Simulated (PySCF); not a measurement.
The calculation's input:

```
{"job": {"kind": "nmr", "xc": "PBE0", "basis": "pcSseg-1"}, "charge": 0, "multiplicity": 1}
C     -2.729757    -1.152043    -0.475370
C     -1.371265    -1.417445    -0.448200
C     -0.482133    -0.392394    -0.133989
Si     1.365523    -0.697266    -0.089513
C      2.521975     0.755541    -0.422927
C      2.421550     0.365985     1.055800
C     -1.034564     0.858108     0.138500
C     -2.407955     1.017991     0.082700
N     -3.244984     0.038158    -0.217304
H     -3.446170    -1.927883    -0.715238
H     -1.006289    -2.409785    -0.668375
H      1.789886    -2.048304    -0.420169
H      3.478703     0.576176    -0.890736
H      2.126262     1.725289    -0.690624
H      3.317061    -0.049679     1.493399
H      1.961883     1.092729     1.710676
H     -0.400698     1.694634     0.391049
H     -2.867789     1.976505     0.288664
```

Launched as:

```sh
OMP_NUM_THREADS=1 python probes_run.py task.json out
```

Geometry: GFN2-xTB.

Theory: PBE0/pcSseg-1, SCF density, gas phase, non-relativistic (PySCF).

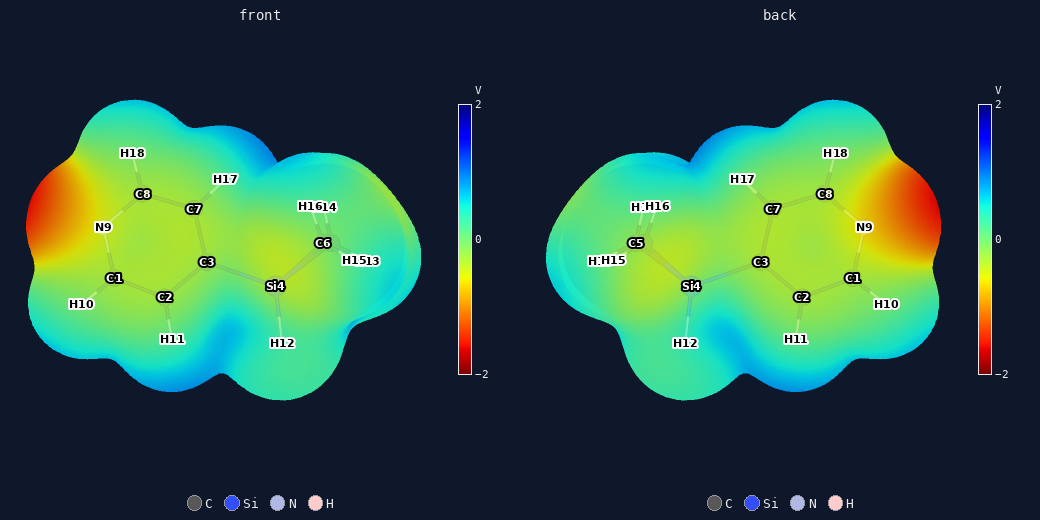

C7H9NSi. The electrostatic potential painted on the density surface at 0.001 e/bohr³, seen from the front and from behind; the colour scale runs from red (negative) to blue (positive).

Question: Which sites attract a positive test charge, and which a negative one?

Answer: A positive charge is drawn to the negative regions and a negative charge to the positive ones. The most negative region (about −1.6 V, or −37 kcal/mol for a unit charge) lies over N9, the most positive (about +0.9 V, or +21 kcal/mol for a unit charge) over H11 and H17. N9 is a likely acceptor of a hydrogen bond.

Cost: the PBE0/pcSseg-1 NMR shielding run behind this (18 atoms in its input) needed 73 s on one thread of Arm Neoverse N1, with a peak memory of 0.92 GiB. The host was shared, so the time is rough.
